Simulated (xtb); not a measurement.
**SnHSF3 (SMILES [F][Sn]([F])([F])[SH]): levels of theory compared**

We compute a comparison of 4 runs (GFN-FF, GFN2-xTB, GFN0-xTB, GFN1-xTB) of SnHSF3. 

Program for the calculation: xtb 6.7.1.

3 further runs of the same task are left out: 3 set aside as unsound or not needed.

## 1. The structure to begin with

SnHSF3 has 6 atoms, charge 0, and is taken as a singlet. As SMILES, `[F][Sn]([F])([F])[SH]`. The coordinates come from a PBE0-D4/def2-TZVP relaxation.

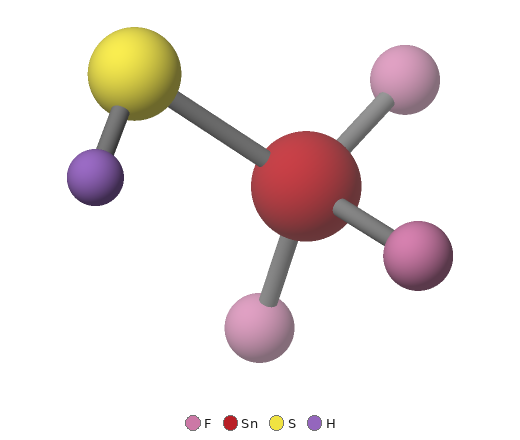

Viewed from a chosen angle; fluorine pink, tin red, sulfur yellow, hydrogen purple.

## 2. Energy and gradient at GFN-FF (run 1)

Contents of struc.xyz:

```xyz
6

F     -0.66010000    -0.93910000     1.64870000
Sn     0.25810000    -0.39590000     0.08720000
F      2.06670000    -0.88280000     0.32820000
F     -0.43020000    -1.53640000    -1.25510000
S      0.07470000     1.89120000    -0.39470000
H     -1.26710000     1.79890000    -0.46060000
```

Launch:

```sh
$ xtb struc.xyz --gfnff -c 0 --grad --parallel 1 > xtb.out
```

The log of the run:

```text
* xtb version 6.7.1
[...]
         ::                     SUMMARY                     ::
         :::::::::::::::::::::::::::::::::::::::::::::::::::::
         :: total energy              -0.394373384853 Eh    ::
         :: gradient norm              0.025177568924 Eh/a0 ::
         ::.................................................::
         :: bond energy               -0.346008983017 Eh    ::
         :: angle energy               0.000946080903 Eh    ::
         :: torsion energy             0.000000155213 Eh    ::
         :: repulsion energy           0.040544219091 Eh    ::
         :: electrostat energy        -0.087484003024 Eh    ::
         :: dispersion energy         -0.002366484431 Eh    ::
         :: HB energy                 -0.000000011786 Eh    ::
         :: XB energy                  0.000000000000 Eh    ::
         :: bonded atm energy         -0.000004357803 Eh    ::
         :: external energy            0.000000000000 Eh    ::
         :: add. restraining           0.000000000000 Eh    ::
         :: total charge               0.000000000000 e     ::
[...]
molecular dipole:
                 x           y           z       tot (Debye)
 q only:       -0.436       1.330      -0.302       3.640
           -------------------------------------------------
          | TOTAL ENERGY               -0.394373384853 Eh   |
          | GRADIENT NORM               0.025177568924 Eh/α |
           -------------------------------------------------
########################################################################
[WARNING] Runtime exception occurred
-1- gfnff_setup: Could not read topology file.
########################################################################
[...]
```

Standard error:

```text
normal termination of xtb
```

Run time: 0.026 s. Hardware: 1 thread of Intel Xeon Platinum 8488C (Sapphire Rapids), shared host.

## 3. Energy and forces at GFN2-xTB (run 2)

Contents of geom.xyz:

```xyz
6

F     -0.660100    -0.939100     1.648700
Sn     0.258100    -0.395900     0.087200
F      2.066700    -0.882800     0.328200
F     -0.430200    -1.536400    -1.255100
S      0.074700     1.891200    -0.394700
H     -1.267100     1.798900    -0.460600
```

Launch:

```sh
$ xtb geom.xyz --gfn 2 --grad --chrg 0 --uhf 0 --json | tee run.log
```

The log of the run:

```text
* xtb version 6.7.1
[...]
          :  # basis functions                  33          :
[...]
          :  # electrons                        32          :
[...]
          :  Hamiltonian                  GFN2-xTB          :
[...]
          :  net charge                          0          :
          :  unpaired electrons                  0          :
[...]
   *** convergence criteria satisfied after 16 iterations ***
[...]
         ::                     SUMMARY                     ::
         :::::::::::::::::::::::::::::::::::::::::::::::::::::
         :: total energy             -20.138441015443 Eh    ::
         :: gradient norm              0.026800759899 Eh/a0 ::
         :: HOMO-LUMO gap              2.398183828867 eV    ::
         ::.................................................::
         :: SCC energy               -20.157819804906 Eh    ::
         :: -> isotropic ES            0.011861587451 Eh    ::
         :: -> anisotropic ES          0.000163415638 Eh    ::
         :: -> anisotropic XC         -0.001036979152 Eh    ::
         :: -> dispersion             -0.003835276580 Eh    ::
         :: repulsion energy           0.019378789463 Eh    ::
         :: add. restraining           0.000000000000 Eh    ::
         :: total charge               0.000000000000 e     ::
         :::::::::::::::::::::::::::::::::::::::::::::::::::::
[...]
        16        2.0000           -0.4536405             -12.3442 (HOMO)
        17                         -0.3655088              -9.9460 (LUMO)
[...]
     #   Z          covCN         q      C6AA      α(0)
     1   9 F        0.710    -0.242    11.691     4.037
     2  50 Sn       3.018     0.597   358.858    37.242
     3   9 F        0.711    -0.238    11.643     4.029
     4   9 F        0.710    -0.242    11.688     4.037
     5  16 S        1.807    -0.072   144.010    20.198
     6   1 H        0.923     0.197     1.116     1.652
[...]
molecular dipole:
                 x           y           z       tot (Debye)
 q only:       -0.620       1.495      -0.348
   full:       -0.675       1.408      -0.334       4.059
molecular quadrupole (traceless):
[...]
          | TOTAL ENERGY              -20.138441015443 Eh   |
          | GRADIENT NORM               0.026800759899 Eh/α |
          | HOMO-LUMO GAP               2.398183828867 eV   |
           -------------------------------------------------
[...]
```

Standard error:

```text
normal termination of xtb
```

Run time: 0.038 s. Hardware: 1 thread of Intel Xeon Platinum 8488C (Sapphire Rapids), shared host.

Run 3 isn't shown in full; the table further down has it.

## 4. Energy and gradient at GFN1-xTB (run 4)

Contents of struc.xyz:

```xyz
6
F3HSSn
F     -0.660100    -0.939100     1.648700
Sn     0.258100    -0.395900     0.087200
F      2.066700    -0.882800     0.328200
F     -0.430200    -1.536400    -1.255100
S      0.074700     1.891200    -0.394700
H     -1.267100     1.798900    -0.460600
```

Launch:

```sh
$ xtb struc.xyz --uhf 0 --gfn 1 --grad --json -P 1 | tee run.log
```

The log of the run:

```text
* xtb version 6.7.1
[...]
          :  # basis functions                  34          :
[...]
          :  # electrons                        32          :
[...]
          :  Hamiltonian                  GFN1-xTB          :
[...]
          :  net charge                          0          :
          :  unpaired electrons                  0          :
[...]
   *** convergence criteria satisfied after 10 iterations ***
[...]
         ::                     SUMMARY                     ::
         :::::::::::::::::::::::::::::::::::::::::::::::::::::
         :: total energy             -22.199775650871 Eh    ::
         :: gradient norm              0.023850702214 Eh/a0 ::
         :: HOMO-LUMO gap              2.892065550064 eV    ::
         ::.................................................::
         :: SCC energy               -22.220356446748 Eh    ::
         :: -> electrostatic           0.053721748279 Eh    ::
         :: repulsion energy           0.022319885257 Eh    ::
         :: dispersion energy         -0.001739089380 Eh    ::
         :: halogen bond corr.         0.000000000000 Eh    ::
         :: add. restraining           0.000000000000 Eh    ::
         :: total charge              -0.000000000000 e     ::
         :::::::::::::::::::::::::::::::::::::::::::::::::::::
[...]
        16        2.0000           -0.4943858             -13.4529 (HOMO)
        17                         -0.3881043             -10.5609 (LUMO)
[...]
     #   Z sym  total        # sym  WBO       # sym  WBO       # sym  WBO
 ---------------------------------------------------------------------------
     1   9 F    1.170 --     2 Sn   0.739     5 S    0.221     4 F    0.106
                             3 F    0.104
     2  50 Sn   2.773 --     3 F    0.755     4 F    0.739     1 F    0.739
                             5 S    0.534
     3   9 F    1.181 --     2 Sn   0.755     5 S    0.218     4 F    0.104
                             1 F    0.104
     4   9 F    1.171 --     2 Sn   0.739     5 S    0.221     1 F    0.106
                             3 F    0.104
     5  16 S    2.158 --     6 H    0.964     2 Sn   0.534     4 F    0.221
                             1 F    0.221     3 F    0.218
     6   1 H    0.971 --     5 S    0.964
 ---------------------------------------------------------------------------
[...]
          | TOTAL ENERGY              -22.199775650871 Eh   |
          | GRADIENT NORM               0.023850702214 Eh/α |
          | HOMO-LUMO GAP               2.892065550064 eV   |
           -------------------------------------------------
[...]
```

Standard error:

```text
normal termination of xtb
```

Wall time 0.034 s (1 thread of Intel Xeon Platinum 8488C (Sapphire Rapids), shared host).

## 5. All runs side by side

```tsv
run	level	energy (Eh)	dipole moment (D)	dispersion energy (kJ/mol)	largest force (eV/Å)	wall time
1	GFN-FF	-0.394373	3.64	-6.21	0.939	0.026 s
2	GFN2-xTB	-20.138441	4.06	-10.07	0.780	0.038 s
3	GFN0-xTB	-17.801797	4.59	-3.87	0.956	0.03 s
4	GFN1-xTB	-22.199776	5.53	-4.57	0.837	0.034 s
```

## 6. What came out

| quantity | value |
| --- | --- |
| run 4: total energy | -22.19978 Eh |
| run 4: dipole moment | 5.53 D |
| run 4: HOMO energy | -13.45 eV |
| run 4: LUMO energy | -10.56 eV |
| run 4: HOMO–LUMO gap | 2.89 eV |
| run 4: dispersion energy | -4.57 kJ/mol |
| run 4: largest force on an atom | 0.837 eV/Å |

In words: The dipole moment (its size) runs from 3.64 D (GFN-FF) to 5.53 D (GFN1-xTB). Over runs 2, 3, 4 the HOMO–LUMO gap runs from 2.40 eV (GFN2-xTB) to 4.61 eV (GFN0-xTB). Force-field and semi-empirical energies have zeros of their own, so their totals don't compare. All runs together took 0.13 s, the longest 0.038 s.
